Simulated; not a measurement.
A series of calculations on CH5BrOSi

Part 1: Relaxation

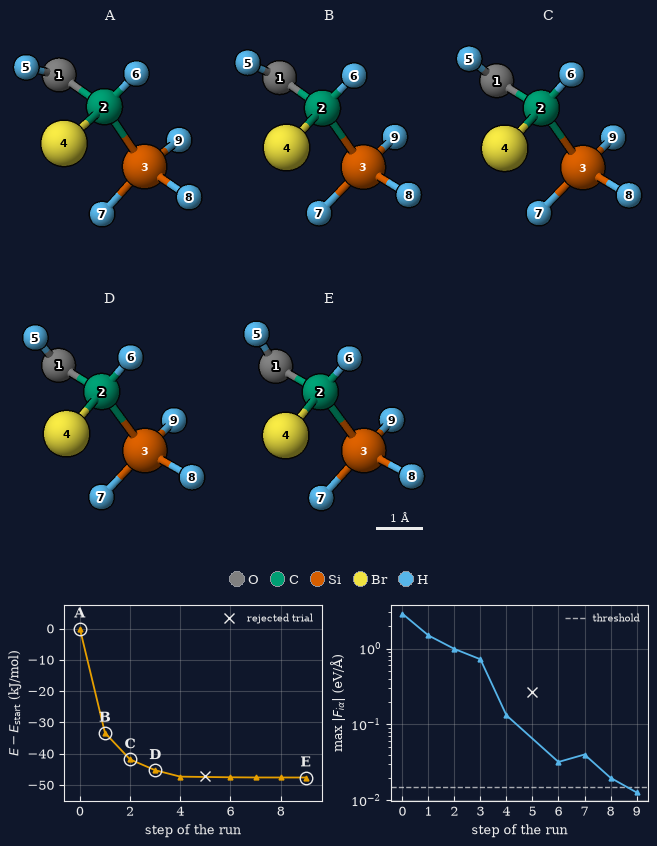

Frames of a relaxation of CH₅BrOSi, marked on the history of the run. The picture is a ball-and-stick view, seen from a free direction.

The run was meant to prepare an end point of a later path (torsion) calculation, from a guessed geometry; whether the relaxed structure still is that end point isn't judged here.

Level of theory: RKS PBE0/def2-mTZVP. (no spin polarisation; force threshold 0.015 eV/Å; at most 40 steps)

Q: What happens along the run?

A: Over 8 accepted moves (9 points after the start) the energy falls by 47.6 kJ/mol. Largest force component: 2.9 eV/Å at the start, 0.013 eV/Å at the end. The line search rejected the trial step at point 5 of the run, counted from 0. H5 moves most after the best rigid fit: 0.50 Å. By element the largest moves are H 0.50 Å, Br 0.25 Å, O 0.19 Å, C 0.09 Å, Si 0.07 Å. Near-neighbour distances that change, for instance: C2–Br4 1.927 → 2.015 Å, Si3–H9 1.557 → 1.488 Å, C2–Si3 1.837 → 1.904 Å, O1–H5 1.030 → 0.966 Å. Bond angles that change, for instance: C2–O1–H5 103.3° → 109.7°, O1–C2–Si3 116.5° → 110.1°, O1–C2–Br4 106.1° → 111.8°. Among other motions, groups turn about O1–C2 by about 45°. Cost: 42 s on 2 threads of Arm Neoverse V2 (shared host), peak memory 0.28 GiB. From step 0 to 1: H5 moves most (0.18 Å), energy −33.3 kJ/mol. From step 1 to 2: H5 moves most (0.10 Å), energy −8.50 kJ/mol. From step 2 to 3: H5 moves most (0.13 Å), energy −3.45 kJ/mol. From step 3 to 9: H5 moves most (0.11 Å), energy −2.33 kJ/mol.

Part 2: Relaxation

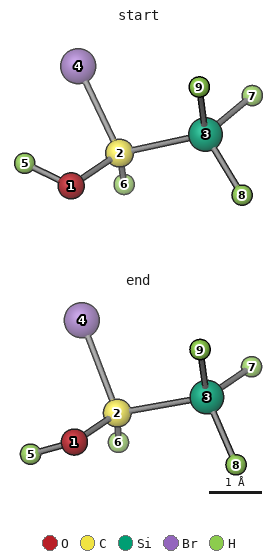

The structure of CH₅BrOSi before (top) and after (bottom) a relaxation, at one scale.

A ball-and-stick model, seen at a tilt.

The run was meant to prepare an end point of a later path (torsion) calculation, from a guessed geometry; whether the relaxed structure still is that end point isn't judged here.

All numbers below come from RKS PBE0/def2-mTZVP. Set-up: no spin polarisation; force threshold 0.015 eV/Å; at most 40 steps.

Question: Describe what moved and what it gained.

Answer: Over 8 accepted moves (9 points after the start) the energy falls by 48.8 kJ/mol. The largest force component goes from 2.5 to 0.0088 eV/Å. The line search rejected the trial step at point 5 of the run, counted from 0. The largest move after the best rigid fit is that of H5, 0.51 Å. Largest moves by element: H 0.51 Å, Br 0.24 Å, O 0.21 Å, C 0.11 Å, Si 0.07 Å. Near-neighbour distances that change, for instance: C2–Br4 1.927 → 2.015 Å, Si3–H9 1.557 → 1.482 Å, C2–Si3 1.837 → 1.905 Å, O1–H5 1.030 → 0.966 Å. Among the angles between lasting bonds that change: C2–O1–H5 103.3° → 109.7°, O1–C2–Si3 116.5° → 110.1°, H7–Si3–H9 105.6° → 111.2°. Among other motions, groups turn about O1–C2 by about 45°.

Part 3: Path

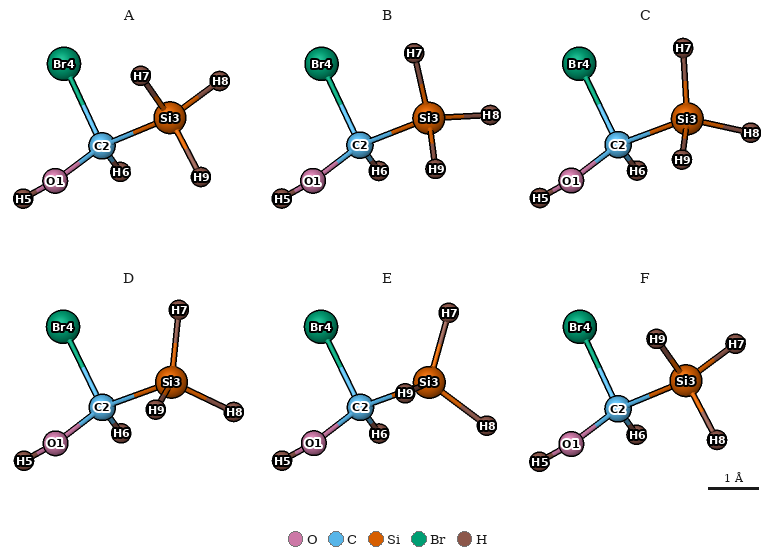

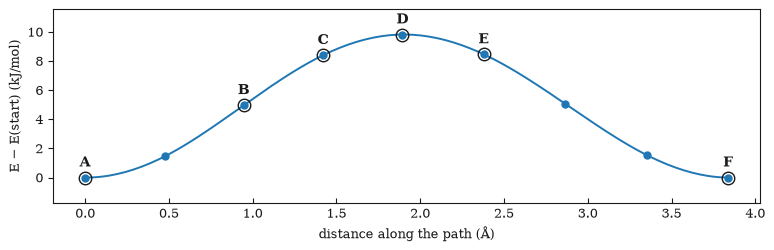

A nudged-elastic-band calculation for CH₅BrOSi. Images are numbered from 0 (start) to 8 (end). Frames A to F are images 0, 2, 3, 4, 5, 8. The picture is a ball-and-stick view, seen at a tilt.

Level of theory: RKS PBE0/def2-mTZVP. Run with 7 movable images; climbing image; force threshold 0.03 eV/Å; iteration limit 46; starting path through a guess of the saddle point.

What happens along the path, and what is the barrier?

The two ends have the same energy, and the highest point, image 4, lies 9.8 kJ/mol above the start. The motion is a rotation about the C2–Si3 bond by about 120°. No bond forms or breaks between the ends. Among the angles between lasting bonds that change up to the highest image: Si3–C2–Br4 106.5° → 109.8°, C2–Si3–H7 108.9° → 111.5°. The band converged in 7 iterations. The largest component of the band force went from 3.1 to 0.014 eV/Å. The climbing image converged on the top of the path. Its vibrational analysis gives one imaginary mode (145i cm⁻¹), as a transition state must have.
